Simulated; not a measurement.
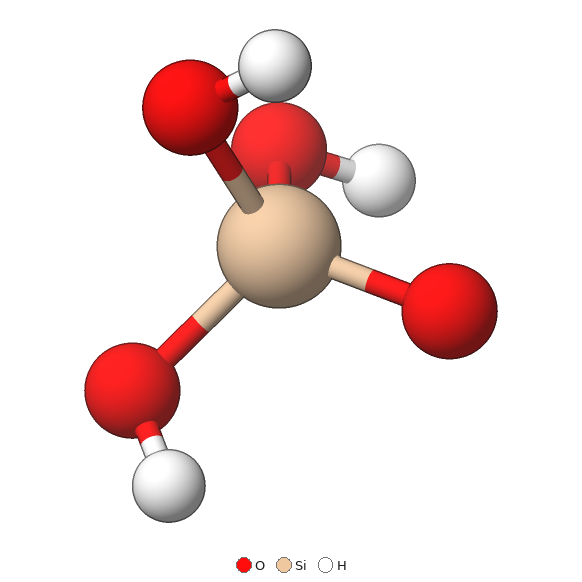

The species has charge −1 and is a spin singlet. The computed structure is the end point of a PBE0-D4/def2-TZVPD optimisation. No frequency run is at hand to confirm it as a minimum. Program: an electronic-structure code.

At this fixed geometry, give HOMO energy (eV) at these levels: B3LYP-D4/def2-TZVPPD; PBE-D4/def2-TZVPPD; PBE0-D4/def2-TZVPPD; r2SCAN-D4/def2-TZVPPD; ωB97M-V/def2-TZVPPD; ωB97X-V/def2-TZVPPD.

```tsv
level	HOMO energy (eV)
B3LYP-D4/def2-TZVPPD	−1.74
PBE-D4/def2-TZVPPD	−0.49
PBE0-D4/def2-TZVPPD	−1.96
r2SCAN-D4/def2-TZVPPD	−0.72
ωB97M-V/def2-TZVPPD	−4.44
ωB97X-V/def2-TZVPPD	−4.47
```

Timing: 6 timed runs behind this (inputs of 8 atoms) took 4.6 to 22 s of wall time each (median 9.3 s), on 2 threads of AMD EPYC 7R13. The hosts were shared, so the times are rough. The program was a development build.
